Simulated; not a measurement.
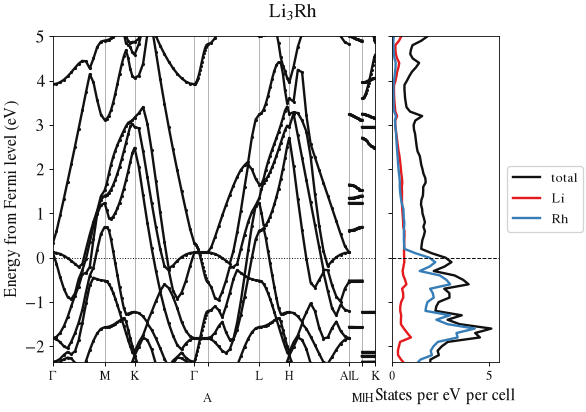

Band structure and density of states. Energies are counted from the Fermi level. The partial curves are projected on Löwdin-orthogonalised atomic shells; they sum to less than the total at higher energies, where shells without a projector contribute.

Q: What lattice type does the k path imply?

A: A hexagonal (primitive) lattice: the path Γ–M–K–Γ–A–L–H–A|L–M|H–K runs through the special points of its Brillouin zone.

The input:

```
crystal:
  lattice:
    - [2.7525797903, 0.0, 0.0]
    - [-1.3762898951, 2.3838040244, 0.0]
    - [0.0, 0.0, 9.4140646295]
  atoms:
    - { symbol: Li, position: [0.0, 0.0, 0.7811995426] }
    - { symbol: Li, position: [0.0, 0.0, 0.2188004574] }
    - { symbol: Li, position: [0.3333333333, 0.6666666667, 0.5] }
    - { symbol: Rh, position: [0.3333333333, 0.6666666667, 0.0] }
basis:
  ecutwfc: 420
kpoints:
  mp_grid: { grid: [18, 18, 6] }
  band_path:
    path:
      - [[0.0, 0.0, 0.0], [0.5, 0.0, 0.0], [0.33333333, 0.33333333, 0.0], [0.0, 0.0, 0.0], [0.0, 0.0, 0.5], [0.5, 0.0, 0.5], [0.33333333, 0.33333333, 0.5], [0.0, 0.0, 0.5]]
      - [[0.5, 0.0, 0.5], [0.5, 0.0, 0.0]]
      - [[0.33333333, 0.33333333, 0.5], [0.33333333, 0.33333333, 0.0]]
    npoints: 14
hamiltonian:
  xc: pbe
scf:
  occupations: { method: gaussian, width: 0.1 }
  n_extra_bands: 10
output:
  forces: true
  stress: true
  eigenvalues: true
  populations: true
  dos: { projected: true, de: 0.02, nscf_kmesh: { grid: [22, 22, 8] } }
  bader: true
  write_density: true
  write_potential: true
  elf: true
  volumetric_format: npy
```

Launched with:
```bash
dft run input.yaml --threads 1 --pin off --max-ram 2048MiB --backend cpu --events-out ev --progress --plain --runs-dir out
```

Q: Metal, semiconductor or insulator?

A: A metal: 4 bands cross the Fermi level along this path.

Q: Where is the tallest peak in the window, and which states make it?

A: The tallest peak in the window is at −1.6 eV; by projected weight it is Rh (85 %) and Li (15 %).

Q: Which levels at K lie nearest to the Fermi level?

A: At K the nearest levels lie 1.22 eV below and 2.48 eV above the Fermi level.

Q: What carries the states at the Fermi level?

A: By projected weight, the states within 0.3 eV of the Fermi level are Rh (70 %) and Li (30 %).

The structure is an invented one, so it need not be a known or stable phase.

Time and hardware: the PBE single point behind this (4 atoms in its input) took 2 min (wall time) on one thread of Intel Xeon Platinum 8375C (Ice Lake), with a peak memory of 0.56 GiB. The host was shared, so the time is rough. The program was a development build.
